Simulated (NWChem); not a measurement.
**Run report: BH3, single-point calculation**

System: BH3, SMILES B.
Method: B97-D/6-31+G*, RKS, dispersion own D2 (NWChem 7.3.0).

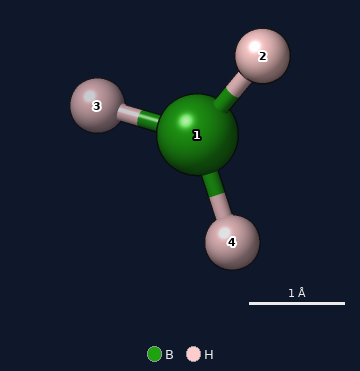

Figure 1. The structure (ball-and-stick view, seen at an oblique angle; atoms are numbered from 1 in the order of the input). Bond lengths as drawn: B–H 1.19 Å.

Results in brief:

- outcome: converged
- total energy: −26.593588 hartree
- dispersion energy: −0.001693 hartree
- hardware: 1 thread of Intel Xeon (Sapphire Rapids), 16 GiB of memory available, shared host
- wall time: 1.9 s
- peak memory: 0.11 GiB

Input:
```
start calc
memory stack 880 mb heap 220 mb global 1100 mb
charge 0

geometry units angstroms noautosym nocenter noautoz
  B        0.000030      -0.000030      -0.000050
  H        0.968320       0.396780       0.573850
  H       -0.290070      -1.156720       0.048050
  H       -0.678280       0.759980      -0.621850
end

basis spherical bse
  B library 6-31+G*
  H library 6-31+G*
end

dft
  xc becke97-d
  mult 1
  grid fine
  convergence energy 1e-08
  iterations 100
  mulliken
  print low
end

task dft energy
```

Command:
```bash
nwchem calc.nw > calc.out
```

Log:
```
Northwest Computational Chemistry Package (NWChem) 7.3.0
             --------------------------------------------------------

           Job information
           ---------------

    nwchem branch   = 7.3.0
    use scalapack   = T
    input           = calc.nw
    prefix          = calc.
    data base       = ./calc.db
    status          = startup
    nproc           =        1

           Memory information
           ------------------

    heap     =     28835836 doubles =      220.0 Mbytes
    stack    =    115343361 doubles =      880.0 Mbytes
    global   =    144179200 doubles =     1100.0 Mbytes (distinct from heap & stack)
    total    =    288358397 doubles =     2200.0 Mbytes
    verify   = yes
    hardfail = no

           Directory information
           ---------------------

  0 permanent = .
  0 scratch   = .

                                NWChem Input Module
                                -------------------

 Scaling coordinates for geometry "geometry" by  1.889725989
 (inverse scale =  0.529177249)

                             Geometry "geometry" -> ""
                             -------------------------

 Output coordinates in angstroms (scale by  1.889725989 to convert to a.u.)

  No.       Tag          Charge          X              Y              Z
 ---- ---------------- ---------- -------------- -------------- --------------
    1 B                    5.0000     0.00003000    -0.00003000    -0.00005000
    2 H                    1.0000     0.96832000     0.39678000     0.57385000
    3 H                    1.0000    -0.29007000    -1.15672000     0.04805000
    4 H                    1.0000    -0.67828000     0.75998000    -0.62185000

      Atomic Mass
      -----------

      B                 11.009310
      H                  1.007825

 Effective nuclear repulsion energy (a.u.)       7.4188438032

            Nuclear Dipole moment (a.u.)
            ----------------------------
        X                 Y               Z
 ---------------- ---------------- ----------------
     0.0002267671    -0.0002078699    -0.0003779452

            XYZ format geometry
            -------------------
     4
 geometry
 B                     0.00003000    -0.00003000    -0.00005000
 H                     0.96832000     0.39678000     0.57385000
 H                    -0.29007000    -1.15672000     0.04805000
 H                    -0.67828000     0.75998000    -0.62185000

 ==============================================================================
                                internuclear distances
 ------------------------------------------------------------------------------
       center one      |      center two      | atomic units |  angstroms
 ------------------------------------------------------------------------------
    2 H                |   1 B                |     2.25536  |     1.19348
    3 H                |   1 B                |     2.25536  |     1.19348
    4 H                |   1 B                |     2.25532  |     1.19346
 ------------------------------------------------------------------------------
                         number of included internuclear distances:          3
 ==============================================================================

 ==============================================================================
                                 internuclear angles
 ------------------------------------------------------------------------------
        center 1       |       center 2       |       center 3       |  degrees
 ------------------------------------------------------------------------------
    2 H                |   1 B                |   3 H                |   120.00
    2 H                |   1 B                |   4 H                |   119.99
    3 H                |   1 B                |   4 H                |   120.00
 ------------------------------------------------------------------------------
                            number of included internuclear angles:          3
 ==============================================================================

                      Basis "ao basis" -> "" (spherical)
                      -----
  [basis functions not shown]

 Summary of "ao basis" -> "" (spherical)
 ------------------------------------------------------------------------------
       Tag                 Description            Shells   Functions and Types
 ---------------- ------------------------------  ------  ---------------------
 B                          6-31+G*                  8       18   4s3p1d
 H                          6-31+G*                  2        2   2s

                                 NWChem DFT Module
                                 -----------------

  Caching 1-el integrals
   Time after variat. SCF:      0.1

     ---------------------------------------------
      Total Density - Mulliken Population Analysis
     ---------------------------------------------

    Atom       Charge   Shell Charges
 -----------   ------   -------------------------------------------------------
    1 B    5     4.98   2.00  0.67  1.14  0.59  0.47  0.02  0.06  0.03
    2 H    1     1.01   0.50  0.51
    3 H    1     1.01   0.50  0.51
    4 H    1     1.01   0.50  0.51
   Time prior to 1st pass:      0.1

           Memory utilization after 1st SCF pass:
           Heap Space remaining (MW):        0.00                  18
          Stack Space remaining (MW):      115.34           115343076

   convergence    iter        energy       DeltaE   RMS-Dens  Diis-err    time
 ---------------- ----- ----------------- --------- --------- ---------  ------
 d= 0,ls=0.0,diis     1    -26.5814265138 -3.40D+01  1.25D-02  5.93D-02     0.2
 d= 0,ls=0.0,diis     2    -26.5906978811 -9.27D-03  5.37D-03  1.45D-02     0.4
 d= 0,ls=0.0,diis     3    -26.5932456460 -2.55D-03  1.47D-03  1.86D-03     0.5
 d= 0,ls=0.0,diis     4    -26.5935872450 -3.42D-04  5.56D-05  3.00D-06     0.7
 d= 0,ls=0.0,diis     5    -26.5935878377 -5.93D-07  1.03D-06  6.51D-10     0.8
 d= 0,ls=0.0,diis     6    -26.5935878379 -1.52D-10  6.17D-08  2.10D-12     0.9

         Total DFT energy =      -26.593587837885
      One electron energy =      -49.060530332975
           Coulomb energy =       20.173745922963
    Exchange-Corr. energy =       -5.123953777683
 Nuclear repulsion energy =        7.418843803241

    Dispersion correction =       -0.001693453431

 Numeric. integr. density =        8.000000058898

     Total iterative time =      0.9s

     ---------------------------------------------
      Total Density - Mulliken Population Analysis
     ---------------------------------------------

    Atom       Charge   Shell Charges
 -----------   ------   -------------------------------------------------------
    1 B    5     5.06   2.00  0.62  1.36  0.54  0.42  0.03  0.06  0.03
    2 H    1     0.98   0.53  0.45
    3 H    1     0.98   0.53  0.45
    4 H    1     0.98   0.53  0.45

     -------------------------------------------
      Total Density - Lowdin Population Analysis
     -------------------------------------------

    Atom       Charge   Shell Charges
 -----------   ------   -------------------------------------------------------
    1 B    5     5.22   1.99  0.52  1.20  0.45  0.80  0.10  0.11  0.05
    2 H    1     0.93   0.49  0.44
    3 H    1     0.93   0.49  0.44
    4 H    1     0.93   0.49  0.44

 Task  times  cpu:        0.9s     wall:        0.9s
 Total times  cpu:        0.9s     wall:        0.9s
```

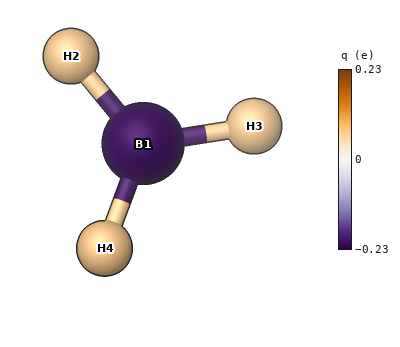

Figure 2. Löwdin charges, as the colour of each atom (ball-and-stick view, seen on its broad side; atoms are numbered from 1 in the order of the input). By element: B −0.22 and H +0.07 e.
